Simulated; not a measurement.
# Geometry relaxation, with input and output: LiW (part 1 of 2)

- system: LiW (4 atoms in the cell)
- method: DFT PBE, scalar-relativistic, plane waves, PAW, no spin polarisation

The structure was made by swapping elements on the sites of another compound; it need not be a known phase. It belongs to a series of runs on one base structure; here: NaC type (Immm, No. 71). Figures and captions count atoms from 1; the log counts them from 0 in places.

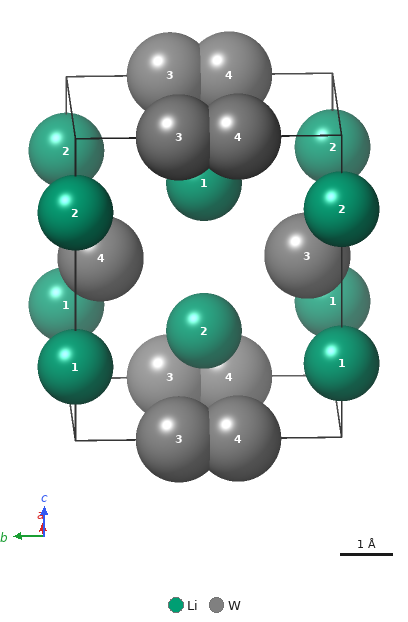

**Figure 1.** The structure as given in the input (spheres-only view of the cell 2 times as large as that of the calculation, set on its symmetry axes, seen at an oblique angle; atoms are numbered from 1 in the order of the input).

**Input**
```yaml
crystal:
  lattice:
    - [-2.0081565865, 2.5818950674, 3.0681994278]
    - [2.0081565865, -2.5818950674, 3.0681994278]
    - [2.0081565865, 2.5818950674, -3.0681994278]
  atoms:
    - { symbol: Li, position: [0.2446, 0.2446, 0.0] }
    - { symbol: Li, position: [0.7554, 0.7554, 0.0] }
    - { symbol: W, position: [0.6114, 0.0, 0.6114] }
    - { symbol: W, position: [0.3886, 0.0, 0.3886] }
basis:
  ecutwfc: 420
kpoints:
  mp_grid: { grid: [6, 6, 6] }
hamiltonian:
  xc: pbe
scf:
  occupations: { method: gaussian, width: 0.1 }
  lower_state_search: "off"
output:
  forces: true
  stress: true
  eigenvalues: true
relax:
  adjacent_minimum: "off"
  f_tol: 0.04
  max_steps: 70
  cell: { stress_tol: 0.4 }
```

Run as:
```bash
dft run input.yaml --threads 1 --pin off --max-ram 2560MiB --backend cpu --events-out ev --progress --plain --runs-dir out
```

**Output**
```
Engine: dft, aarch64-unknown-linux-gnu
Pseudopotentials: kind: paw
Pseudopotential: Li, paw, valence charge 3, recommended cutoff 420 eV (normal), Li.paw
Pseudopotential: W, paw, valence charge 14, recommended cutoff 420 eV (normal), W.paw
Functional definition: PBE
  parameter kappa = 0.804
  parameter beta = 0.06672455060314922
  exchange = pbe_x(kappa = kappa, mu = beta*pi^2/3)
  correlation = pbe_c(beta = beta)
Crystal: 4 atoms, lattice volume = 63.633 Å³
Basis set: ecut = 420 eV, 1237 PW (Γ), exchange–correlation on 60×60×60 points (8 copies of the dense FFT grid, shifted against one another)
Bands: 21, of which v1, the nominal top of the filled ones, is band 17 counted from 1 (16 counted from 0)
Symmetry: 8 space group operations
Space group: Immm (ITA 71), of the structure as read, at distance tolerance 4.0e-5 Å
k-points: 46 of 216
Non-local potential: Li, projectors of the file, l = 0: 3, l = 1: 2, l = 2: 1
Non-local potential: W, projectors of the file, l = 0: 3, l = 1: 2, l = 2: 2, l = 3: 1
PAW form: soft (Blöchl's): semilocal exchange-correlation on the pseudo side does not see the compensation charge
PAW one-centre angular grid: Li, 110 points (default); XC on 64 Gauss nodes
PAW one-centre angular grid: W, 590 points (default); XC on 64 Gauss nodes
Initial density: superposition of atomic densities (neutral atoms: chi_scale 0, normalization atom), corrected by the library's trained network
Initial wavefunctions: pseudopotential atomic-orbital guess
Functional: x = pbe(κ = 0.804, μ = 0.2195149727645171), c = pbe(β = 0.06672455060314922)
SCF iter   1: F=—  HF=-24506.193020 eV  |F-HF|=—  |Δ(HF+E_count)|=         —  Δρ=2.97e0  dr2=5.88e3  ethr=1.77e-3  ⟨swp⟩=46.8  Hψ=29122  notcnv=0  defer=20
preconditioner: auto → LDOS  [metal: Δε(μ)=0.072 eV  Ē_g=17.071 eV  σ=0.100 eV  W_gap=0.37  n_scr=16 (ndim 8)  ℏωp=27.1 eV  f_vac=0.504  D(μ)=1.12/eV (n_scr^D=4)  β→1.0]
SCF iter   2: F=—  HF=-22023.441822 eV  |F-HF|=—  |Δ(HF+E_count)|=    2.48e3  Δρ=1.55e0  dr2=1.79e3  ethr=1.77e-3  ⟨swp⟩=13.2  Hψ=17202  notcnv=0  defer=4
preconditioner: auto → none  [insulator: Δε(μ)=2.565 eV  Ē_g=19.907 eV  σ=0.100 eV  W_gap=1.00  n_scr=16 (ndim 8)  ℏωp=17.4 eV  f_vac=0.232  D(μ)=0.00/eV (n_scr^D=0)  ε∞_Penn≈1.8  β→0.5]
SCF iter   3: F=—  HF=-21054.695180 eV  |F-HF|=—  |Δ(HF+E_count)|=    9.69e2  Δρ=3.37e-1  dr2=6.21e1  ethr=1.77e-3  ⟨swp⟩=13.2  Hψ=9908  notcnv=0  defer=9
SCF iter   4: F=—  HF=-21032.715161 eV  |F-HF|=—  |Δ(HF+E_count)|=    2.20e1  Δρ=9.65e-2  dr2=5.02e0  ethr=1.77e-3  ⟨swp⟩=10.7  Hψ=4948  notcnv=0  defer=26
SCF iter   5: F=—  HF=-21032.052755 eV  |F-HF|=—  |Δ(HF+E_count)|=   6.62e-1  Δρ=2.64e-2  dr2=5.42e-1  ethr=1.77e-3  ⟨swp⟩=6.5  Hψ=2926  notcnv=0  defer=9
SCF iter   6: F=—  HF=-21032.097186 eV  |F-HF|=—  |Δ(HF+E_count)|=   4.44e-2  Δρ=1.48e-2  dr2=2.22e-1  ethr=1.59e-3  ⟨swp⟩=6.1  Hψ=2591  notcnv=0  defer=10
SCF iter   7: F=—  HF=-21032.040655 eV  |F-HF|=—  |Δ(HF+E_count)|=   5.65e-2  Δρ=5.46e-3  dr2=3.08e-2  ethr=6.54e-4  ⟨swp⟩=4.4  Hψ=2026  notcnv=0  defer=7
SCF iter   8: F=—  HF=-21032.033572 eV  |F-HF|=—  |Δ(HF+E_count)|=   7.08e-3  Δρ=8.08e-4  dr2=5.21e-4  ethr=9.06e-5  ⟨swp⟩=3.2  Hψ=1567  notcnv=0  defer=5
SCF iter   9: F=—  HF=-21032.033608 eV  |F-HF|=—  |Δ(HF+E_count)|=   3.59e-5  Δρ=1.18e-4  dr2=6.36e-6  ethr=1.53e-6  ⟨swp⟩=2.8  Hψ=1784  notcnv=0  defer=4
SCF iter  10: F=—  HF=-21032.033623 eV  |F-HF|=—  |Δ(HF+E_count)|=   1.52e-5  Δρ=2.96e-5  dr2=6.04e-7  ethr=1.87e-8  ⟨swp⟩=2.2  Hψ=1452  notcnv=0  defer=4
SCF iter  11: F=-21032.033623 eV  HF=-21032.033623 eV  |F-HF|=3.43e-9  |Δ(HF+E_count)|=   1.07e-7  Δρ=4.11e-6  dr2=9.31e-9  ethr=2.94e-10  ⟨swp⟩=12.9  Hψ=7490  notcnv=0
SCF 1 converged in 11 iterations: F = -21032.033623 eV  dr2 = 9.31e-9
  greatest PAW one-centre occupation: 1.000 electrons in one spin orbital (limit 2), on the Li atom at site 1 (counted from 0), in its partial waves of l = 0
relax step   1: F+E_penalty+E_count = -21032.03362270 eV  Δ(F+E_penalty+E_count) = +0.000e0 eV  max|allowed force component| = 6.757e2 eV/Å  Δτ_max = 0.0000 Å  P = +672.608 GPa  Ω = 63.633 Å³  (11 SCF iters, dr2 threshold 1.00e-7 eV, accepted)
Crystal: 4 atoms, lattice volume = 64.565 Å³
Basis set: ecut = 420 eV, 1249 PW (Γ), exchange–correlation on 60×60×60 points (8 copies of the dense FFT grid, shifted against one another)
Initial density: handed on by an earlier stage of this run
Initial wavefunctions: those handed on with the density
SCF iter   1: F=—  HF=-21157.949661 eV  |F-HF|=—  |Δ(HF+E_count)|=         —  Δρ=8.17e-2  dr2=6.63e0  ethr=3.10e-3  ⟨swp⟩=5.4  Hψ=4441  notcnv=0
preconditioner: auto → Kerker (q_TF=auto, 2.452 Å⁻¹)  [metal: Δε(μ)=0.056 eV  Ē_g=5.612 eV  σ=0.100 eV  W_gap=0.30  n_scr=16 (ndim 8)  ℏωp=17.3 eV  f_vac=0.000  D(μ)=1.66/eV (n_scr^D=14)]
SCF iter   2: F=—  HF=-21156.336992 eV  |F-HF|=—  |Δ(HF+E_count)|=    1.61e0  Δρ=3.53e-2  dr2=1.11e0  ethr=3.10e-3  ⟨swp⟩=3.0  Hψ=2450  notcnv=0  defer=2
SCF iter   3: F=—  HF=-21156.019769 eV  |F-HF|=—  |Δ(HF+E_count)|=   3.17e-1  Δρ=6.07e-3  dr2=2.61e-2  ethr=3.10e-3  ⟨swp⟩=3.9  Hψ=2016  notcnv=0  defer=2
SCF iter   4: F=—  HF=-21156.012657 eV  |F-HF|=—  |Δ(HF+E_count)|=   7.11e-3  Δρ=1.35e-3  dr2=1.36e-3  ethr=7.67e-5  ⟨swp⟩=2.3  Hψ=1559  notcnv=0  defer=2
SCF iter   5: F=—  HF=-21156.012602 eV  |F-HF|=—  |Δ(HF+E_count)|=   5.43e-5  Δρ=3.54e-4  dr2=1.02e-4  ethr=3.99e-6  ⟨swp⟩=2.5  Hψ=1653  notcnv=0  defer=2
SCF iter   6: F=—  HF=-21156.012587 eV  |F-HF|=—  |Δ(HF+E_count)|=   1.54e-5  Δρ=7.47e-5  dr2=3.98e-6  ethr=3.01e-7  ⟨swp⟩=2.3  Hψ=1330  notcnv=0  defer=2
SCF iter   7: F=-21156.012587 eV  HF=-21156.012587 eV  |F-HF|=4.61e-9  |Δ(HF+E_count)|=   5.50e-7  Δρ=1.45e-5  dr2=2.15e-7  ethr=1.18e-9  ⟨swp⟩=7.6  Hψ=5134  notcnv=0
SCF 2 converged in 7 iterations: F = -21156.012587 eV  dr2 = 2.15e-7
relax step   2: F+E_penalty+E_count = -21156.01258738 eV  Δ(F+E_penalty+E_count) = -1.240e2 eV  max|allowed force component| = 8.804e1 eV/Å  Δτ_max = 0.1950 Å  P = +131.523 GPa  Ω = 64.565 Å³  energy of the carried Pulay correction = -5.632e-3 eV  (7 SCF iters, dr2 threshold 4.00e-7 eV, accepted)
[... from here on the SCF iterations and repeated set-up lines of each step are left out, up to the last step ...]
SCF 3 converged in 7 iterations: F = -21162.400962 eV  dr2 = 4.74e-8
relax step   3: F+E_penalty+E_count = -21162.40096239 eV  Δ(F+E_penalty+E_count) = -6.388e0 eV  max|allowed force component| = 5.490e1 eV/Å  Δτ_max = 0.0603 Å  P = +87.514 GPa  Ω = 66.293 Å³  energy of the carried Pulay correction = -1.585e-2 eV  (7 SCF iters, dr2 threshold 4.00e-7 eV, accepted)
SCF 4 converged in 7 iterations: F = -21168.219778 eV  dr2 = 1.80e-7
relax step   4: F+E_penalty+E_count = -21168.21977787 eV  Δ(F+E_penalty+E_count) = -5.819e0 eV  max|allowed force component| = 2.417e1 eV/Å  Δτ_max = 0.0295 Å  P = +43.467 GPa  Ω = 69.037 Å³  energy of the carried Pulay correction = -3.153e-2 eV  (7 SCF iters, dr2 threshold 4.00e-7 eV, accepted)
SCF 5 converged in 7 iterations: F = -21170.847588 eV  dr2 = 1.77e-7
relax step   5: F+E_penalty+E_count = -21170.84758826 eV  Δ(F+E_penalty+E_count) = -2.628e0 eV  max|allowed force component| = 1.083e1 eV/Å  Δτ_max = 0.0238 Å  P = +20.591 GPa  Ω = 71.310 Å³  energy of the carried Pulay correction = -4.404e-2 eV  (7 SCF iters, dr2 threshold 4.00e-7 eV, accepted)
SCF 6 converged in 7 iterations: F = -21172.270016 eV  dr2 = 4.85e-8
relax step   6: F+E_penalty+E_count = -21172.27001625 eV  Δ(F+E_penalty+E_count) = -1.422e0 eV  max|allowed force component| = 4.065e0 eV/Å  Δτ_max = 0.0206 Å  P = +6.954 GPa  Ω = 71.738 Å³  energy of the carried Pulay correction = -4.635e-2 eV  (7 SCF iters, dr2 threshold 4.00e-7 eV, accepted)
SCF 7 converged in 6 iterations: F = -21172.959010 eV  dr2 = 2.20e-7
relax step   7: F+E_penalty+E_count = -21172.95901021 eV  Δ(F+E_penalty+E_count) = -6.890e-1 eV  max|allowed force component| = 1.753e0 eV/Å  Δτ_max = 0.0161 Å  P = +0.415 GPa  Ω = 70.115 Å³  energy of the carried Pulay correction = -3.751e-2 eV  (6 SCF iters, dr2 threshold 4.00e-7 eV, accepted)
SCF 8 converged in 7 iterations: F = -21173.466520 eV  dr2 = 2.02e-8
relax step   8: F+E_penalty+E_count = -21173.46652034 eV  Δ(F+E_penalty+E_count) = -5.075e-1 eV  max|allowed force component| = 1.034e0 eV/Å  Δτ_max = 0.0325 Å  P = -2.004 GPa  Ω = 66.633 Å³  energy of the carried Pulay correction = -1.783e-2 eV  (7 SCF iters, dr2 threshold 4.00e-7 eV, accepted)
SCF 9 converged in 7 iterations: F = -21173.926796 eV  dr2 = 3.68e-8
relax step   9: F+E_penalty+E_count = -21173.92679591 eV  Δ(F+E_penalty+E_count) = -4.603e-1 eV  max|allowed force component| = 5.377e-1 eV/Å  Δτ_max = 0.0439 Å  P = -2.300 GPa  Ω = 62.844 Å³  energy of the carried Pulay correction = +4.824e-3 eV  (7 SCF iters, dr2 threshold 4.00e-7 eV, accepted)
SCF 10 converged in 7 iterations: F = -21174.415161 eV  dr2 = 2.09e-8
relax step  10: F+E_penalty+E_count = -21174.41516119 eV  Δ(F+E_penalty+E_count) = -4.884e-1 eV  max|allowed force component| = 8.138e-1 eV/Å  Δτ_max = 0.0526 Å  P = -0.729 GPa  Ω = 59.372 Å³  energy of the carried Pulay correction = +2.681e-2 eV  (7 SCF iters, dr2 threshold 4.00e-7 eV, accepted)
SCF 11 converged in 7 iterations: F = -21175.020512 eV  dr2 = 1.61e-8
relax step  11: F+E_penalty+E_count = -21175.02051154 eV  Δ(F+E_penalty+E_count) = -6.054e-1 eV  max|allowed force component| = 7.599e-1 eV/Å  Δτ_max = 0.0497 Å  P = +1.962 GPa  Ω = 56.231 Å³  energy of the carried Pulay correction = +4.780e-2 eV  (7 SCF iters, dr2 threshold 4.00e-7 eV, accepted)
SCF 12 converged in 6 iterations: F = -21175.427782 eV  dr2 = 4.19e-8
relax step  12: F+E_penalty+E_count = -21175.42778246 eV  Δ(F+E_penalty+E_count) = -4.073e-1 eV  max|allowed force component| = 4.677e-1 eV/Å  Δτ_max = 0.0642 Å  P = +5.038 GPa  Ω = 54.052 Å³  energy of the carried Pulay correction = +6.302e-2 eV  (6 SCF iters, dr2 threshold 4.00e-7 eV, accepted)
SCF 13 converged in 6 iterations: F = -21175.468983 eV  dr2 = 1.36e-7
relax step  13: F+E_penalty+E_count = -21175.46898319 eV  Δ(F+E_penalty+E_count) = -4.120e-2 eV  max|allowed force component| = 1.098e0 eV/Å  Δτ_max = 0.0708 Å  P = +6.606 GPa  Ω = 55.150 Å³  energy of the carried Pulay correction = +5.528e-2 eV  (6 SCF iters, dr2 threshold 4.00e-7 eV, accepted)
SCF 14 converged in 6 iterations: F = -21175.414872 eV  dr2 = 6.56e-8
relax step  14: F+E_penalty+E_count = -21175.41487152 eV  Δ(F+E_penalty+E_count) = +5.411e-2 eV  max|allowed force component| = 6.122e-1 eV/Å  Δτ_max = 0.0395 Å  P = -6.674 GPa  Ω = 59.057 Å³  energy of the carried Pulay correction = +2.887e-2 eV  (6 SCF iters, dr2 threshold 4.00e-7 eV, rejected (line search))
SCF 15 converged in 7 iterations: F = -21175.522334 eV  dr2 = 1.38e-9
relax step  15: F+E_penalty+E_count = -21175.52233416 eV  Δ(F+E_penalty+E_count) = -5.335e-2 eV  max|allowed force component| = 6.481e-2 eV/Å  Δτ_max = 0.0185 Å  P = +0.177 GPa  Ω = 56.330 Å³  energy of the carried Pulay correction = +4.712e-2 eV  (7 SCF iters, accepted)
SCF 16 converged in 6 iterations: F = -21175.525292 eV  dr2 = 1.55e-9
relax step  16: F+E_penalty+E_count = -21175.52529223 eV  Δ(F+E_penalty+E_count) = -2.958e-3 eV  max|allowed force component| = 1.491e-2 eV/Å  Δτ_max = 0.0071 Å  P = -0.228 GPa  Ω = 56.172 Å³  energy of the carried Pulay correction = +4.820e-2 eV  (6 SCF iters, dr2 threshold 4.00e-7 eV, accepted)
SCF 17 converged in 6 iterations: F = -21175.526140 eV  dr2 = 3.81e-11
relax step  17: F+E_penalty+E_count = -21175.52613981 eV  Δ(F+E_penalty+E_count) = -8.476e-4 eV  max|allowed force component| = 8.251e-4 eV/Å  Δτ_max = 0.0012 Å  P = -0.011 GPa  Ω = 56.075 Å³  energy of the carried Pulay correction = +4.887e-2 eV  (6 SCF iters, dr2 threshold 4.00e-7 eV, accepted)
SCF 18 converged in 7 iterations: F = -21175.817637 eV  dr2 = 2.72e-10
relax step  18: F+E_penalty+E_count = -21175.81763730 eV  Δ(F+E_penalty+E_count) = -2.915e-1 eV  max|allowed force component| = 1.235e-2 eV/Å  Δτ_max = 0.0000 Å  P = +4.407 GPa  Ω = 56.075 Å³  stress off target by 1.44e1 GPa  SCF on the basis re-selected at this cell (its energy is not comparable with the rows above)  (7 SCF iters)
SCF 19 converged in 6 iterations: F = -21175.946335 eV  dr2 = 2.13e-8
relax step  19: F+E_penalty+E_count = -21175.94633518 eV  Δ(F+E_penalty+E_count) = -1.287e-1 eV  max|allowed force component| = 1.800e-1 eV/Å  Δτ_max = 0.0355 Å  P = +3.425 GPa  Ω = 55.905 Å³  energy of the carried Pulay correction = +3.836e-5 eV  (6 SCF iters, dr2 threshold 4.00e-7 eV, accepted)
SCF 20 converged in 6 iterations: F = -21175.987394 eV  dr2 = 2.82e-8
relax step  20: F+E_penalty+E_count = -21175.98739393 eV  Δ(F+E_penalty+E_count) = -4.106e-2 eV  max|allowed force component| = 2.332e-1 eV/Å  Δτ_max = 0.0116 Å  P = -0.467 GPa  Ω = 56.860 Å³  energy of the carried Pulay correction = -1.676e-4 eV  (6 SCF iters, dr2 threshold 4.00e-7 eV, accepted)
SCF 21 converged in 6 iterations: F = -21175.990791 eV  dr2 = 1.71e-9
relax step  21: F+E_penalty+E_count = -21175.99079146 eV  Δ(F+E_penalty+E_count) = -3.398e-3 eV  max|allowed force component| = 5.262e-2 eV/Å  Δτ_max = 0.0121 Å  P = +0.270 GPa  Ω = 56.975 Å³  energy of the carried Pulay correction = -1.868e-4 eV  (6 SCF iters, dr2 threshold 4.00e-7 eV, accepted)
SCF 22 converged in 6 iterations: F = -21175.991097 eV  dr2 = 6.94e-11
relax step  22: F+E_penalty+E_count = -21175.99109745 eV  Δ(F+E_penalty+E_count) = -3.060e-4 eV  max|allowed force component| = 4.817e-3 eV/Å  Δτ_max = 0.0019 Å  P = -0.023 GPa  Ω = 57.049 Å³  energy of the carried Pulay correction = -2.045e-4 eV  (6 SCF iters, dr2 threshold 4.00e-7 eV, accepted)
iter 1 solved again at ethr=7.25e-8 eV; its pass at ethr=3.10e-3 eV (dr2=2.46e-5 eV) is discarded
SCF iter   1: F=—  HF=-21175.991225 eV  |F-HF|=—  |Δ(HF+E_count)|=         —  Δρ=2.85e-4  dr2=1.77e-6  ethr=7.25e-8  ⟨swp⟩=3.1  Hψ=6325  notcnv=0
preconditioner: auto → none  [metal: Δε(μ)=0.017 eV  Ē_g=4.195 eV  σ=0.100 eV  W_gap=0.10  n_scr=8 (ndim 8)  ℏωp=18.4 eV  f_vac=0.000  D(μ)=2.41/eV (n_scr^D=24)]
SCF iter   2: F=—  HF=-21175.991319 eV  |F-HF|=—  |Δ(HF+E_count)|=   9.37e-5  Δρ=1.42e-4  dr2=4.22e-7  ethr=5.21e-9  ⟨swp⟩=2.6  Hψ=1672  notcnv=0
SCF iter   3: F=—  HF=-21175.991353 eV  |F-HF|=—  |Δ(HF+E_count)|=   3.43e-5  Δρ=5.55e-6  dr2=1.55e-8  ethr=1.24e-9  ⟨swp⟩=2.0  Hψ=1647  notcnv=0
iter 4 did not close the SCF: its close was put off for the readings that it lacked (scf_convergence_deferred on its scf_iter line)
SCF iter   4: F=-21175.991353 eV  HF=-21175.991353 eV  |F-HF|=2.14e-9  |Δ(HF+E_count)|=   2.71e-8  Δρ=2.02e-6  dr2=2.27e-9  ethr=4.57e-11  ⟨swp⟩=2.0  Hψ=1380  notcnv=0
iter 5 did not close the SCF: its close was put off for the readings that it lacked (scf_convergence_deferred on its scf_iter line)
SCF iter   5: F=-21175.991353 eV  HF=-21175.991353 eV  |F-HF|=2.69e-10  |Δ(HF+E_count)|=   3.02e-9  Δρ=6.83e-7  dr2=1.66e-10  ethr=6.68e-12  ⟨swp⟩=2.0  Hψ=1333  notcnv=0
SCF iter   6: F=-21175.991353 eV  HF=-21175.991353 eV  |F-HF|=3.27e-11  |Δ(HF+E_count)|=  3.20e-10  Δρ=2.15e-7  dr2=6.48e-12  ethr=1.00e-12  ⟨swp⟩=2.0  Hψ=2517  notcnv=0
SCF 23 converged in 6 iterations: F = -21175.991353 eV  dr2 = 6.48e-12
relax step  23: F+E_penalty+E_count = -21175.99135302 eV  Δ(F+E_penalty+E_count) = -2.556e-4 eV  max|allowed force component| = 4.980e-3 eV/Å  Δτ_max = 0.0000 Å  P = -0.026 GPa  Ω = 57.049 Å³  stress off target by 6.55e-2 GPa  SCF on the basis re-selected at this cell (its energy is not comparable with the rows above)  (6 SCF iters)
```

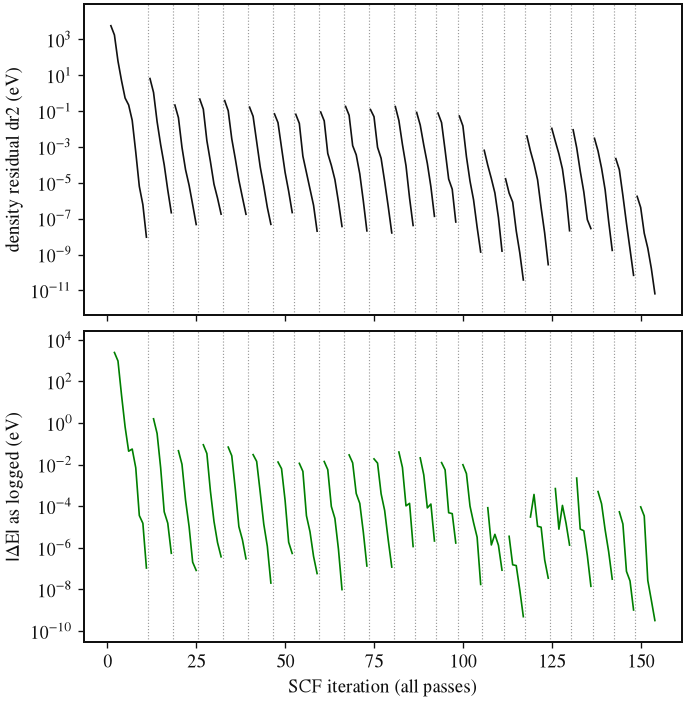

**Figure 2.** Convergence of the self-consistent field: density residual dr2 and size of the energy change against the SCF iteration. The dotted lines part the SCF passes of the relaxation: geometry steps, rejected trials and re-solves on a re-selected basis. The 23 passes take 6 to 11 iterations each, 154 in all.

The PBE cell relaxation behind this (4 atoms in its input) took 97 s on one thread of Arm Neoverse V2, with a peak memory of 0.37 GiB. The host was shared, so the time is rough. The program was a development build.
